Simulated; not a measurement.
I: geometry relaxation (part 1 of 2)

The run: geometry relaxation of I (Fm-3m, 1 atom in the cell). Method and program: DFT, PBE, PAW with the program's earlier generated frozen-core files (soft_1), scalar-relativistic, PAW set soft_1, no spin polarisation.

The structure was built on a prototype by a generator; it need not be a known phase. It belongs to a series of runs on one base structure; here: cell and atoms relaxed from a first guess. Figures and captions count atoms from 1; the log counts them from 0 in places.

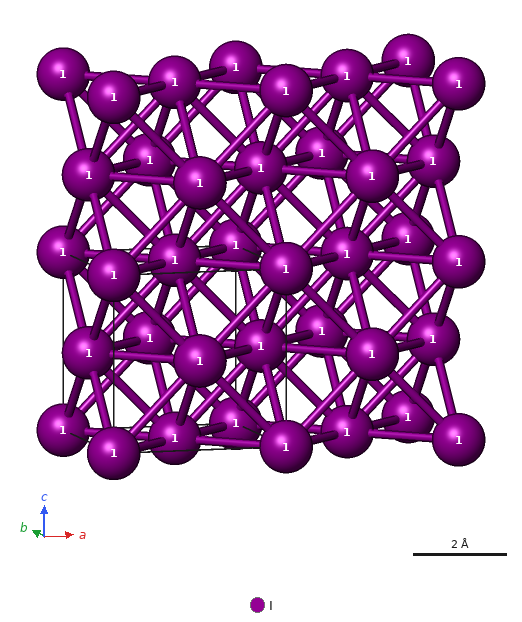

Fig. 1: The structure as given in the input (ball-and-stick view of the cell 4 times as large as that of the calculation, set on its symmetry axes, repeated 2 × 1 × 2, seen slightly off an axis; atoms are numbered from 1 in the order of the input).

**Input file**
```yaml
crystal:
  lattice:
    - [0.0, 1.9469082034, 1.9469082034]
    - [1.9469082034, 0.0, 1.9469082034]
    - [1.9469082034, 1.9469082034, 0.0]
  atoms:
    - { symbol: I, position: [0.0, 0.0, 0.0] }
kpoints:
  mp_grid: { grid: [14, 14, 14] }
scf:
  occupations: { method: fermi_dirac, width: 0.08 }
hamiltonian:
  xc: pbe
  pseudopotentials: { kind: paw, paw: { folder: soft_1 } }
output:
  forces: true
  stress: true
  write_density: true
  write_potential: true
  elf: true
  volumetric_format: npy
relax:
  f_tol: 0.005
  max_steps: 80
  cell: {}
```

Machine: 1 thread of Arm Neoverse N1, 24 GiB of memory available, shared host.

Command:
```bash
dft run input.yaml --threads 1 --pin off --max-ram 2048MiB --backend cpu --events-out ev --progress --plain --runs-dir out
```

**Log**
```
Engine: dft, aarch64-unknown-linux-gnu
Pseudopotentials: kind: paw
Pseudopotential: I, paw, valence charge 17, recommended cutoff 420 eV (normal), [file]
Functional definition: PBE
  parameter kappa = 0.804
  parameter beta = 0.06672455060314922
  exchange = pbe_x(kappa = kappa, mu = beta*pi^2/3)
  correlation = pbe_c(beta = beta)
Crystal: 1 atoms, lattice volume = 14.759 Å³
Basis set: ecut = 420 eV, 283 PW (Γ), exchange–correlation on 40×40×40 points (8 copies of the dense FFT grid, shifted against one another)
Bands: 13, of which v1, the nominal top of the filled ones, is band 9 counted from 1 (8 counted from 0)
Symmetry: 48 space group operations
Space group: Fm-3m (ITA 225), of the structure as read, at distance tolerance 2.5e-5 Å
k-points: 104 of 2744
Non-local potential: I, projectors of the file, l = 0: 2, l = 1: 2, l = 2: 2, l = 3: 1
PAW form: soft (Blöchl's): semilocal exchange-correlation on the pseudo side does not see the compensation charge
PAW one-centre angular grid: I, 590 points (default); XC on 64 Gauss nodes
Initial density: superposition of atomic densities (chi_scale 0.1, normalization cell)
Initial wavefunctions: pseudopotential atomic-orbital guess
Functional: x = pbe(κ = 0.804, μ = 0.2195149727645171), c = pbe(β = 0.06672455060314922)
SCF iter   1: F=—  HF=-7507.533332 eV  |F-HF|=—  |Δ(HF+E_count)|=         —  Δρ=1.20e-2  dr2=9.73e-3  ethr=3.10e-3  ⟨swp⟩=6.4  Hψ=9072  notcnv=0
preconditioner: auto → none  [metal: Δε(μ)=0.054 eV  Ē_g=18.868 eV  σ=0.080 eV  W_gap=0.17  n_scr=0 (ndim 8)  ℏωp=25.6 eV  f_vac=0.000  D(μ)=0.55/eV (n_scr^D=0)]
SCF iter   2: F=—  HF=-7507.537811 eV  |F-HF|=—  |Δ(HF+E_count)|=   4.48e-3  Δρ=6.34e-3  dr2=2.46e-3  ethr=5.73e-5  ⟨swp⟩=2.0  Hψ=3505  notcnv=0  defer=27
SCF iter   3: F=—  HF=-7507.541777 eV  |F-HF|=—  |Δ(HF+E_count)|=   3.97e-3  Δρ=1.39e-3  dr2=1.22e-4  ethr=1.45e-5  ⟨swp⟩=2.4  Hψ=2322  notcnv=0  defer=27
SCF iter   4: F=—  HF=-7507.542015 eV  |F-HF|=—  |Δ(HF+E_count)|=   2.38e-4  Δρ=1.15e-4  dr2=8.31e-7  ethr=7.15e-7  ⟨swp⟩=3.0  Hψ=2197  notcnv=0  defer=27
SCF iter   5: F=—  HF=-7507.542013 eV  |F-HF|=—  |Δ(HF+E_count)|=   1.26e-6  Δρ=6.37e-6  dr2=4.68e-9  ethr=5.88e-10  ⟨swp⟩=8.0  Hψ=6971  notcnv=0
SCF iter   6: F=-7507.542013 eV  HF=-7507.542013 eV  |F-HF|=9.09e-13  |Δ(HF+E_count)|=   1.25e-9  Δρ=5.06e-7  dr2=2.43e-11  ethr=2.76e-11  ⟨swp⟩=4.9  Hψ=6459  notcnv=0
SCF 1 converged in 6 iterations: F = -7507.542013 eV  dr2 = 2.43e-11
  greatest PAW one-centre occupation: 0.999 electrons in one spin orbital (limit 2), on the I atom at site 0 (counted from 0), in its partial waves of l = 2
relax step   1: F+E_penalty+E_count = -7507.54201331 eV  Δ(F+E_penalty+E_count) = +0.000e0 eV  max|allowed force component| = 0.000e0 eV/Å  Δτ_max = 0.0000 Å  P = +181.937 GPa  Ω = 14.759 Å³  (6 SCF iters, dr2 threshold 1.00e-7 eV, accepted)
Crystal: 1 atoms, lattice volume = 17.025 Å³
Basis set: ecut = 420 eV, 331 PW (Γ), exchange–correlation on 40×40×40 points (8 copies of the dense FFT grid, shifted against one another)
Initial density: handed on by an earlier stage of this run
Initial wavefunctions: those handed on with the density
iter 1 solved again at ethr=5.38e-6 eV; its pass at ethr=3.10e-3 eV (dr2=9.14e-4 eV) is discarded
SCF iter   1: F=—  HF=-7509.538843 eV  |F-HF|=—  |Δ(HF+E_count)|=         —  Δρ=3.61e-3  dr2=8.85e-4  ethr=5.38e-6  ⟨swp⟩=2.1  Hψ=13430  notcnv=0
preconditioner: auto → none  [metal: Δε(μ)=0.052 eV  Ē_g=17.740 eV  σ=0.080 eV  W_gap=0.16  n_scr=8 (ndim 8)  ℏωp=23.8 eV  f_vac=0.000  D(μ)=0.53/eV (n_scr^D=0)]
SCF iter   2: F=—  HF=-7509.540582 eV  |F-HF|=—  |Δ(HF+E_count)|=   1.74e-3  Δρ=1.92e-3  dr2=2.51e-4  ethr=5.21e-6  ⟨swp⟩=2.0  Hψ=2348  notcnv=0
SCF iter   3: F=—  HF=-7509.541421 eV  |F-HF|=—  |Δ(HF+E_count)|=   8.39e-4  Δρ=3.15e-4  dr2=9.36e-6  ethr=1.48e-6  ⟨swp⟩=3.0  Hψ=2274  notcnv=0
SCF iter   4: F=—  HF=-7509.541438 eV  |F-HF|=—  |Δ(HF+E_count)|=   1.65e-5  Δρ=1.15e-5  dr2=7.18e-9  ethr=5.88e-10  ⟨swp⟩=6.7  Hψ=7968  notcnv=0
SCF iter   5: F=-7509.541437 eV  HF=-7509.541437 eV  |F-HF|=6.28e-10  |Δ(HF+E_count)|=   8.70e-8  Δρ=2.32e-6  dr2=2.55e-10  ethr=4.22e-11  ⟨swp⟩=7.5  Hψ=6628  notcnv=0
SCF 2 converged in 5 iterations: F = -7509.541437 eV  dr2 = 2.55e-10
relax step   2: F+E_penalty+E_count = -7509.54143744 eV  Δ(F+E_penalty+E_count) = -1.999e0 eV  max|allowed force component| = 0.000e0 eV/Å  Δτ_max = 0.0000 Å  P = +108.176 GPa  Ω = 17.025 Å³  energy of the carried Pulay correction = -1.435e-3 eV  (5 SCF iters, dr2 threshold 1.00e-7 eV, accepted)
Crystal: 1 atoms, lattice volume = 19.511 Å³
Basis set: ecut = 420 eV, 339 PW (Γ), exchange–correlation on 40×40×40 points (8 copies of the dense FFT grid, shifted against one another)
iter 1 solved again at ethr=5.50e-6 eV; its pass at ethr=3.10e-3 eV (dr2=9.34e-4 eV) is discarded
SCF iter   1: F=—  HF=-7510.831609 eV  |F-HF|=—  |Δ(HF+E_count)|=         —  Δρ=2.69e-3  dr2=8.61e-4  ethr=5.50e-6  ⟨swp⟩=2.0  Hψ=13763  notcnv=0
preconditioner: auto → none  [metal: Δε(μ)=0.027 eV  Ē_g=16.761 eV  σ=0.080 eV  W_gap=0.08  n_scr=8 (ndim 8)  ℏωp=22.2 eV  f_vac=0.000  D(μ)=0.58/eV (n_scr^D=0)]
SCF iter   2: F=—  HF=-7510.832518 eV  |F-HF|=—  |Δ(HF+E_count)|=   9.10e-4  Δρ=1.40e-3  dr2=1.98e-4  ethr=5.07e-6  ⟨swp⟩=2.1  Hψ=2267  notcnv=0
SCF iter   3: F=—  HF=-7510.832986 eV  |F-HF|=—  |Δ(HF+E_count)|=   4.68e-4  Δρ=2.88e-4  dr2=9.29e-6  ethr=1.17e-6  ⟨swp⟩=2.2  Hψ=1859  notcnv=0
SCF iter   4: F=—  HF=-7510.833001 eV  |F-HF|=—  |Δ(HF+E_count)|=   1.54e-5  Δρ=1.59e-5  dr2=1.81e-8  ethr=5.88e-10  ⟨swp⟩=7.4  Hψ=8775  notcnv=0
SCF iter   5: F=-7510.833001 eV  HF=-7510.833001 eV  |F-HF|=5.77e-10  |Δ(HF+E_count)|=   4.33e-9  Δρ=2.03e-6  dr2=2.31e-10  ethr=1.07e-10  ⟨swp⟩=5.6  Hψ=7087  notcnv=0
SCF 3 converged in 5 iterations: F = -7510.833001 eV  dr2 = 2.31e-10
relax step   3: F+E_penalty+E_count = -7510.83300128 eV  Δ(F+E_penalty+E_count) = -1.292e0 eV  max|allowed force component| = 0.000e0 eV/Å  Δτ_max = 0.0000 Å  P = +62.756 GPa  Ω = 19.511 Å³  energy of the carried Pulay correction = -2.794e-3 eV  (5 SCF iters, dr2 threshold 1.00e-7 eV, accepted)
Crystal: 1 atoms, lattice volume = 22.228 Å³
Basis set: ecut = 420 eV, 411 PW (Γ), exchange–correlation on 40×40×40 points (8 copies of the dense FFT grid, shifted against one another)
iter 1 solved again at ethr=5.67e-6 eV; its pass at ethr=3.10e-3 eV (dr2=9.63e-4 eV) is discarded
SCF iter   1: F=—  HF=-7511.631124 eV  |F-HF|=—  |Δ(HF+E_count)|=         —  Δρ=2.15e-3  dr2=8.70e-4  ethr=5.67e-6  ⟨swp⟩=2.0  Hψ=13511  notcnv=0
preconditioner: auto → none  [metal: Δε(μ)=0.078 eV  Ē_g=15.896 eV  σ=0.080 eV  W_gap=0.24  n_scr=8 (ndim 8)  ℏωp=20.8 eV  f_vac=0.000  D(μ)=0.69/eV (n_scr^D=0)]
SCF iter   2: F=—  HF=-7511.631472 eV  |F-HF|=—  |Δ(HF+E_count)|=   3.47e-4  Δρ=1.05e-3  dr2=1.52e-4  ethr=5.12e-6  ⟨swp⟩=2.0  Hψ=2242  notcnv=0
SCF iter   3: F=—  HF=-7511.631735 eV  |F-HF|=—  |Δ(HF+E_count)|=   2.63e-4  Δρ=2.85e-4  dr2=1.06e-5  ethr=8.96e-7  ⟨swp⟩=2.1  Hψ=1778  notcnv=0
SCF iter   4: F=—  HF=-7511.631753 eV  |F-HF|=—  |Δ(HF+E_count)|=   1.84e-5  Δρ=1.40e-5  dr2=1.44e-8  ethr=5.88e-10  ⟨swp⟩=7.3  Hψ=8288  notcnv=0
SCF iter   5: F=-7511.631753 eV  HF=-7511.631753 eV  |F-HF|=4.23e-10  |Δ(HF+E_count)|=  4.07e-10  Δρ=1.45e-6  dr2=1.55e-10  ethr=8.46e-11  ⟨swp⟩=5.5  Hψ=7022  notcnv=0
SCF 4 converged in 5 iterations: F = -7511.631753 eV  dr2 = 1.55e-10
relax step   4: F+E_penalty+E_count = -7511.63175325 eV  Δ(F+E_penalty+E_count) = -7.988e-1 eV  max|allowed force component| = 0.000e0 eV/Å  Δτ_max = 0.0000 Å  P = +34.060 GPa  Ω = 22.228 Å³  energy of the carried Pulay correction = -4.074e-3 eV  (5 SCF iters, dr2 threshold 1.00e-7 eV, accepted)
Crystal: 1 atoms, lattice volume = 25.266 Å³
Basis set: ecut = 420 eV, 531 PW (Γ), exchange–correlation on 40×40×40 points (8 copies of the dense FFT grid, shifted against one another)
iter 1 solved again at ethr=6.08e-6 eV; its pass at ethr=3.10e-3 eV (dr2=1.03e-3 eV) is discarded
SCF iter   1: F=—  HF=-7512.073578 eV  |F-HF|=—  |Δ(HF+E_count)|=         —  Δρ=1.93e-3  dr2=9.57e-4  ethr=6.08e-6  ⟨swp⟩=2.2  Hψ=13239  notcnv=0
preconditioner: auto → none  [metal: Δε(μ)=0.056 eV  Ē_g=15.124 eV  σ=0.080 eV  W_gap=0.17  n_scr=8 (ndim 8)  ℏωp=19.5 eV  f_vac=0.000  D(μ)=0.88/eV (n_scr^D=8)]
SCF iter   2: F=—  HF=-7512.073384 eV  |F-HF|=—  |Δ(HF+E_count)|=   1.94e-4  Δρ=8.04e-4  dr2=1.09e-4  ethr=5.63e-6  ⟨swp⟩=2.0  Hψ=2252  notcnv=0
SCF iter   3: F=—  HF=-7512.073532 eV  |F-HF|=—  |Δ(HF+E_count)|=   1.48e-4  Δρ=2.87e-4  dr2=1.25e-5  ethr=6.39e-7  ⟨swp⟩=2.9  Hψ=2272  notcnv=0
SCF iter   4: F=—  HF=-7512.073560 eV  |F-HF|=—  |Δ(HF+E_count)|=   2.79e-5  Δρ=1.32e-5  dr2=2.06e-8  ethr=5.88e-10  ⟨swp⟩=7.8  Hψ=8750  notcnv=0
SCF iter   5: F=-7512.073560 eV  HF=-7512.073560 eV  |F-HF|=1.93e-10  |Δ(HF+E_count)|=   1.12e-8  Δρ=9.03e-7  dr2=6.84e-11  ethr=1.21e-10  ⟨swp⟩=5.7  Hψ=7204  notcnv=0
SCF 5 converged in 5 iterations: F = -7512.073560 eV  dr2 = 6.84e-11
relax step   5: F+E_penalty+E_count = -7512.07355976 eV  Δ(F+E_penalty+E_count) = -4.418e-1 eV  max|allowed force component| = 0.000e0 eV/Å  Δτ_max = 0.0000 Å  P = +14.033 GPa  Ω = 25.266 Å³  energy of the carried Pulay correction = -5.306e-3 eV  (5 SCF iters, dr2 threshold 1.00e-7 eV, accepted)
Crystal: 1 atoms, lattice volume = 27.933 Å³
Basis set: ecut = 420 eV, 537 PW (Γ), exchange–correlation on 40×40×40 points (8 copies of the dense FFT grid, shifted against one another)
iter 1 solved again at ethr=5.48e-6 eV; its pass at ethr=3.10e-3 eV (dr2=9.32e-4 eV) is discarded
SCF iter   1: F=—  HF=-7512.194205 eV  |F-HF|=—  |Δ(HF+E_count)|=         —  Δρ=1.59e-3  dr2=7.35e-4  ethr=5.48e-6  ⟨swp⟩=2.1  Hψ=12673  notcnv=0
preconditioner: auto → none  [metal: Δε(μ)=0.032 eV  Ē_g=14.577 eV  σ=0.080 eV  W_gap=0.10  n_scr=8 (ndim 8)  ℏωp=18.6 eV  f_vac=0.000  D(μ)=1.06/eV (n_scr^D=14)]
SCF iter   2: F=—  HF=-7512.193575 eV  |F-HF|=—  |Δ(HF+E_count)|=   6.30e-4  Δρ=5.12e-4  dr2=4.28e-5  ethr=4.32e-6  ⟨swp⟩=2.0  Hψ=2243  notcnv=0
SCF iter   3: F=—  HF=-7512.193617 eV  |F-HF|=—  |Δ(HF+E_count)|=   4.26e-5  Δρ=2.01e-4  dr2=6.82e-6  ethr=2.52e-7  ⟨swp⟩=2.0  Hψ=2229  notcnv=0
SCF iter   4: F=-7512.193628 eV  HF=-7512.193628 eV  |F-HF|=1.15e-7  |Δ(HF+E_count)|=   1.07e-5  Δρ=2.12e-5  dr2=8.99e-8  ethr=5.88e-10  ⟨swp⟩=7.4  Hψ=8331  notcnv=0
SCF 6 converged in 4 iterations: F = -7512.193628 eV  dr2 = 8.99e-8
  greatest PAW one-centre occupation: 1.000 electrons in one spin orbital (limit 2), on the I atom at site 0 (counted from 0), in its partial waves of l = 2
relax step   6: F+E_penalty+E_count = -7512.19362816 eV  Δ(F+E_penalty+E_count) = -1.201e-1 eV  max|allowed force component| = 0.000e0 eV/Å  Δτ_max = 0.0000 Å  P = +0.888 GPa  Ω = 27.933 Å³  energy of the carried Pulay correction = -6.250e-3 eV  (4 SCF iters, dr2 threshold 1.00e-7 eV, accepted)
Crystal: 1 atoms, lattice volume = 28.134 Å³
iter 1 solved again at ethr=4.25e-8 eV; its pass at ethr=3.10e-3 eV (dr2=7.23e-6 eV) is discarded
SCF iter   1: F=—  HF=-7512.194099 eV  |F-HF|=—  |Δ(HF+E_count)|=         —  Δρ=1.35e-4  dr2=5.01e-6  ethr=4.25e-8  ⟨swp⟩=3.1  Hψ=11682  notcnv=0
preconditioner: auto → none  [metal: Δε(μ)=0.034 eV  Ē_g=14.545 eV  σ=0.080 eV  W_gap=0.11  n_scr=8 (ndim 8)  ℏωp=18.5 eV  f_vac=0.000  D(μ)=1.07/eV (n_scr^D=14)]
SCF iter   2: F=—  HF=-7512.194101 eV  |F-HF|=—  |Δ(HF+E_count)|=   1.63e-6  Δρ=4.40e-5  dr2=3.00e-7  ethr=2.94e-8  ⟨swp⟩=2.0  Hψ=2233  notcnv=0
SCF iter   3: F=-7512.194101 eV  HF=-7512.194101 eV  |F-HF|=6.19e-8  |Δ(HF+E_count)|=   2.39e-7  Δρ=1.69e-5  dr2=4.79e-8  ethr=5.88e-10  ⟨swp⟩=8.3  Hψ=7534  notcnv=0
SCF 7 converged in 3 iterations: F = -7512.194101 eV  dr2 = 4.79e-8
relax step   7: F+E_penalty+E_count = -7512.19410135 eV  Δ(F+E_penalty+E_count) = -4.732e-4 eV  max|allowed force component| = 0.000e0 eV/Å  Δτ_max = 0.0000 Å  P = -0.025 GPa  Ω = 28.134 Å³  energy of the carried Pulay correction = -6.316e-3 eV  (3 SCF iters, dr2 threshold 1.00e-7 eV, accepted)
Basis set: ecut = 420 eV, 537 PW (Γ), exchange–correlation on 48×48×48 points (8 copies of the dense FFT grid, shifted against one another)
Initial wavefunctions: pseudopotential atomic-orbital guess (no wavefunctions were taken with the density)
iter 1 solved again at ethr=1.28e-5 eV; its pass at ethr=3.10e-3 eV (dr2=2.18e-3 eV) is discarded
SCF iter   1: F=—  HF=-7512.363194 eV  |F-HF|=—  |Δ(HF+E_count)|=         —  Δρ=6.80e-3  dr2=1.72e-3  ethr=1.28e-5  ⟨swp⟩=2.1  Hψ=12204  notcnv=0
preconditioner: auto → none  [metal: Δε(μ)=0.030 eV  Ē_g=14.499 eV  σ=0.080 eV  W_gap=0.09  n_scr=8 (ndim 8)  ℏωp=18.5 eV  f_vac=0.000  D(μ)=1.08/eV (n_scr^D=14)]
SCF iter   2: F=—  HF=-7512.379952 eV  |F-HF|=—  |Δ(HF+E_count)|=   1.68e-2  Δρ=3.19e-3  dr2=1.55e-4  ethr=1.01e-5  ⟨swp⟩=2.0  Hψ=2417  notcnv=0
SCF iter   3: F=—  HF=-7512.385636 eV  |F-HF|=—  |Δ(HF+E_count)|=   5.68e-3  Δρ=9.81e-4  dr2=1.63e-5  ethr=9.15e-7  ⟨swp⟩=2.5  Hψ=2207  notcnv=0
SCF iter   4: F=—  HF=-7512.386245 eV  |F-HF|=—  |Δ(HF+E_count)|=   6.09e-4  Δρ=6.12e-5  dr2=1.06e-7  ethr=9.56e-8  ⟨swp⟩=2.0  Hψ=1704  notcnv=0
SCF iter   5: F=—  HF=-7512.386249 eV  |F-HF|=—  |Δ(HF+E_count)|=   3.86e-6  Δρ=1.95e-6  dr2=2.26e-10  ethr=6.23e-10  ⟨swp⟩=2.0  Hψ=1779  notcnv=0
SCF iter   6: F=-7512.386249 eV  HF=-7512.386249 eV  |F-HF|=1.73e-11  |Δ(HF+E_count)|=   1.50e-9  Δρ=1.92e-7  dr2=3.23e-12  ethr=1.00e-12  ⟨swp⟩=9.0  Hψ=7986  notcnv=0
SCF 8 converged in 6 iterations: F = -7512.386249 eV  dr2 = 3.23e-12
relax step   8: F+E_penalty+E_count = -7512.38624892 eV  Δ(F+E_penalty+E_count) = -1.921e-1 eV  max|allowed force component| = 0.000e0 eV/Å  Δτ_max = 0.0000 Å  P = +9.437 GPa  Ω = 28.134 Å³  stress off target by 9.44e0 GPa  SCF on the basis re-selected at this cell (its energy is not comparable with the rows above)  (6 SCF iters)
basis re-selected at this cell: Δ(F+E_penalty+E_count) = -1.921e-1 eV, ΔP = +9.462 GPa vs the last step (what re-selecting the basis moved, of the pressure what is left beyond the Pulay correction that the steps carried, after the strain that the cell walked since its last selection, with what the two solves' SCF thresholds leave and, on support functions, any second-order correction that the steps lacked; it is no measure of the basis error at this ecutwfc). The dense FFT grid was sized anew with the basis: this SCF ran on 24×24×24 points, the steps before it on 20×20×20, so part of this shift can come from that change (see relax.cell in the input reference). This SCF's stress stands 9.44e0 GPa from its target on what of the cell is left free (relax.cell.stress_tol is 5.00e-2 GPa) and its largest allowed force component is 0.00e0 eV/Å (relax.f_tol is 5.00e-3 eV/Å): not within both, so this SCF does not close the relaxation
Crystal: 1 atoms, lattice volume = 30.274 Å³
Basis set: ecut = 420 eV, 609 PW (Γ), exchange–correlation on 48×48×48 points (8 copies of the dense FFT grid, shifted against one another)
iter 1 solved again at ethr=7.95e-7 eV; its pass at ethr=3.10e-3 eV (dr2=1.35e-4 eV) is discarded
SCF iter   1: F=—  HF=-7512.482082 eV  |F-HF|=—  |Δ(HF+E_count)|=         —  Δρ=5.37e-4  dr2=1.06e-4  ethr=7.95e-7  ⟨swp⟩=2.9  Hψ=13596  notcnv=0
preconditioner: auto → none  [metal: Δε(μ)=0.043 eV  Ē_g=14.119 eV  σ=0.080 eV  W_gap=0.13  n_scr=8 (ndim 8)  ℏωp=17.9 eV  f_vac=0.001  D(μ)=1.23/eV (n_scr^D=14)]
SCF iter   2: F=—  HF=-7512.482114 eV  |F-HF|=—  |Δ(HF+E_count)|=   3.19e-5  Δρ=2.58e-4  dr2=1.72e-5  ethr=6.24e-7  ⟨swp⟩=2.4  Hψ=2038  notcnv=0
SCF iter   3: F=—  HF=-7512.482140 eV  |F-HF|=—  |Δ(HF+E_count)|=   2.60e-5  Δρ=5.79e-5  dr2=9.20e-7  ethr=1.01e-7  ⟨swp⟩=2.0  Hψ=1701  notcnv=0
SCF iter   4: F=-7512.482141 eV  HF=-7512.482141 eV  |F-HF|=1.14e-8  |Δ(HF+E_count)|=   1.59e-6  Δρ=7.74e-6  dr2=8.90e-9  ethr=5.88e-10  ⟨swp⟩=9.1  Hψ=7595  notcnv=0
SCF 9 converged in 4 iterations: F = -7512.482141 eV  dr2 = 8.90e-9
relax step   9: F+E_penalty+E_count = -7512.48214149 eV  Δ(F+E_penalty+E_count) = -9.589e-2 eV  max|allowed force component| = 0.000e0 eV/Å  Δτ_max = 0.0000 Å  P = +5.236 GPa  Ω = 30.274 Å³  energy of the carried Pulay correction = -2.810e-4 eV  (4 SCF iters, dr2 threshold 1.00e-7 eV, accepted)
Crystal: 1 atoms, lattice volume = 33.439 Å³
Basis set: ecut = 420 eV, 645 PW (Γ), exchange–correlation on 48×48×48 points (8 copies of the dense FFT grid, shifted against one another)
iter 1 solved again at ethr=1.28e-6 eV; its pass at ethr=3.10e-3 eV (dr2=2.18e-4 eV) is discarded
```

The run behind this took 35 s of wall time on one thread of Arm Neoverse N1. The machine was shared, so the time is rough. The program was a development build.
